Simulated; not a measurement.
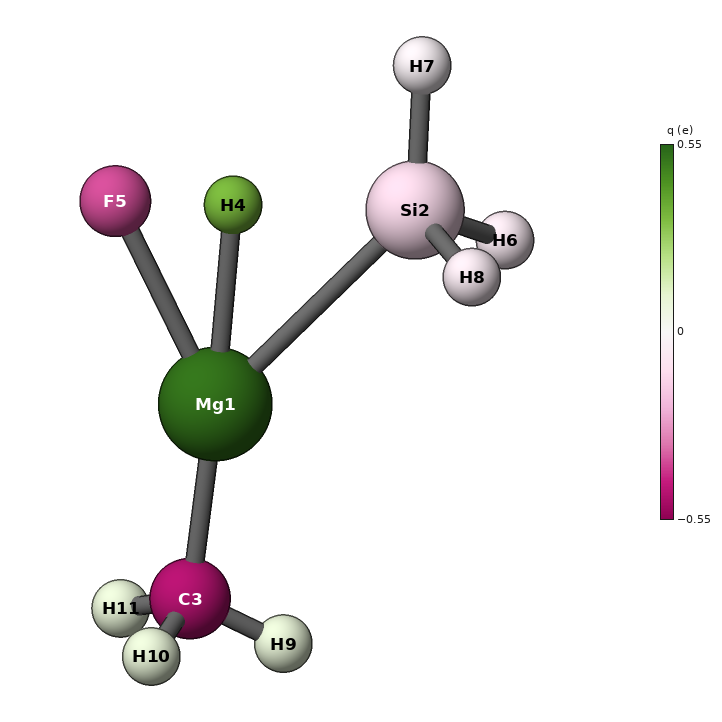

Atoms are coloured by their Mulliken charges. Geometry: start. Properties computed with RKS PBE0-D4/def2-SVP.

List the Mulliken charges.

| atom | value (e) |
| --- | --- |
| Mg1 | 0.51 |
| Si2 | −0.12 |
| C3 | −0.46 |
| H4 | 0.34 |
| F5 | −0.37 |
| H6 | −0.06 |
| H7 | −0.03 |
| H8 | −0.05 |
| H9 | 0.08 |
| H10 | 0.08 |
| H11 | 0.08 |

Mulliken values depend strongly on the basis set and can even reverse the polarity of a bond.

Run time: the PBE0-D4/def2-SVP run behind this (11 atoms in its input) took 53 s on 4 threads of Arm Neoverse V1. The host was shared, so the time is rough. The program was a development build.
